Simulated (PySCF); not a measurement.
**Mo²⁺: atomic calculation**

Mo²⁺, configuration 1s2 2s2 2p6 3s2 3p6 3d10 4s2 4p6 4d3 5p1, multiplicity 5. Computed at this level: unrestricted PBEsol, def2-QZVPPD with ECP28, scalar-relativistic core potential (PySCF).

**Input file**
```python
from pyscf import gto, scf, dft, mp, cc
mol = gto.M(atom="Mo 0 0 0", charge=2, spin=4, symmetry="D2h",
            basis="def2-QZVPPD",
            ecp="def2-QZVPPD")
mf = dft.UKS(mol, xc="PBEsol")
mf.irrep_nelec = {'Ag': (1, 1), 'B1g': (1, 0), 'B2g': (1, 0), 'B3g': (1, 0), 'B1u': (1, 1), 'B2u': (2, 1), 'B3u': (1, 1)}
mf.kernel()
```

The script is an equivalent of what the driver set up; the driver started from orbitals of its own, so the log can be shorter than this script's would be, and it computed the properties (radii, ⟨L²⟩, response) afterwards. It held the occupations shell by shell, which the script's counts by irreducible representation don't always enforce.

Hardware: 1 CPU thread, shared host.

**Output (extracts)**
```
damping factor = 0
level_shift factor = 0
DIIS = <class 'pyscf.scf.diis.CDIIS'>
diis_start_cycle = 1
diis_space = 10
diis_damp = 0
SCF conv_tol = 1e-09
SCF conv_tol_grad = None
number electrons alpha = 8  beta = 4
XC functionals = PBEsol
    J. P. Perdew, A. Ruzsinszky, G. I. Csonka, O. A. Vydrov, G. E. Scuseria, L. A. Constantin, X. Zhou, and K. Burke.,  Phys. Rev. Lett. 100, 136406 (2008)
    J. P. Perdew, A. Ruzsinszky, G. I. Csonka, O. A. Vydrov, G. E. Scuseria, L. A. Constantin, X. Zhou, and K. Burke.,  Phys. Rev. Lett. 100, 136406 (2008)
cycle= 1 E= -66.7824279512716  delta_E= -0.00516  |g|= 0.00828  |ddm|= 0.255
cycle= 2 E= -66.7824708350134  delta_E= -4.29e-05  |g|= 0.00245  |ddm|= 0.0371
cycle= 3 E= -66.7824728380812  delta_E= -2e-06  |g|= 0.000539  |ddm|= 0.00204
cycle= 4 E= -66.7824729421795  delta_E= -1.04e-07  |g|= 9.77e-05  |ddm|= 0.00127
cycle= 5 E= -66.7824729453078  delta_E= -3.13e-09  |g|= 2.73e-06  |ddm|= 7.52e-05
cycle= 6 E= -66.7824729453106  delta_E= -2.83e-12  |g|= 1.32e-07  |ddm|= 5.44e-06
converged SCF energy = -66.7824729453106  <S^2> = 6.0005208  2S+1 = 5.0002083
```

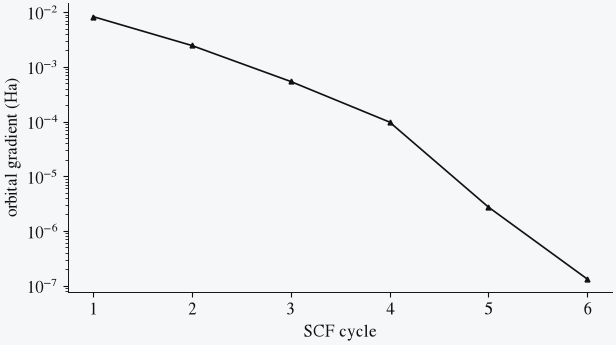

**Figure 1.** Convergence: orbital gradient against the SCF cycle. The residual falls at every step. It goes from 0.0083 to 1.3×10⁻⁷ in 6 steps.

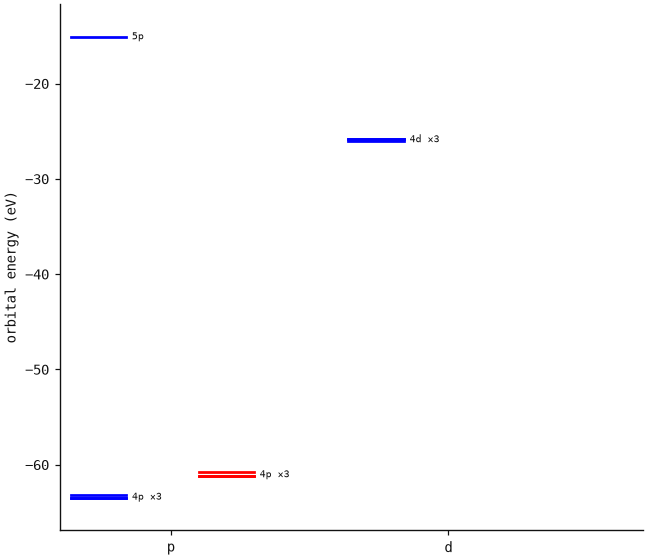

**Figure 2.** Orbital energies of the mean field, from the top down to −63.5 eV, by angular momentum, α spin at the left of each column and β at the right; ×n counts the orbitals under one label. Empty levels that the record names by l alone aren't drawn. The highest filled orbital is 5p α at −15.1 eV, the lowest empty one d α at −25.3 eV.

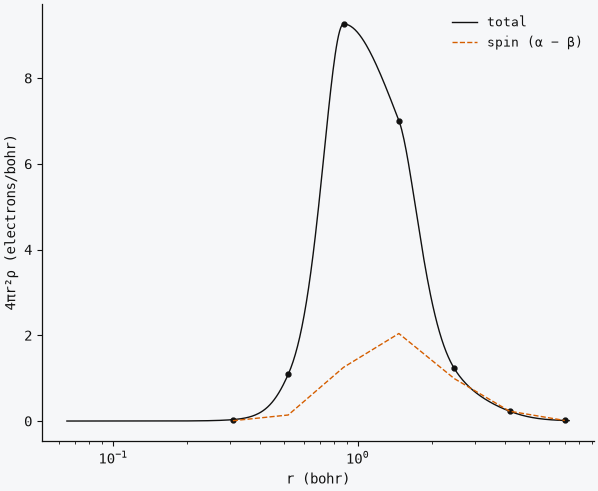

**Figure 3.** Spherically averaged radial density 4πr²ρ of the mean field (valence electrons alone, under a core potential) and its spin part; markers are the stored points, which are sparse, and the line is a monotone interpolation between them. The largest stored value is 9.26 electrons/bohr at r = 0.87 bohr. Root-mean-square radii of the shells: 4s 1.17, 4p 1.31, 4d 1.80, 5p 3.61 bohr.

**Summary**

```tsv
quantity	value
outcome	converged
total energy (valence electrons, under a core potential)	−66.782473 hartree
⟨S²⟩	6.001
⟨L²⟩	14.01
SCF iterations	6
CPU time	6.4 s (integrals apart)
```

**Notes**

The driver held the occupations shell by shell, and empty d and s levels lie below the filled 5p. This is not the ground configuration of the species. ⟨L²⟩ departs from that of the intended term, so the determinant mixes terms. Caveats: unstable response matrix: no polarizability.
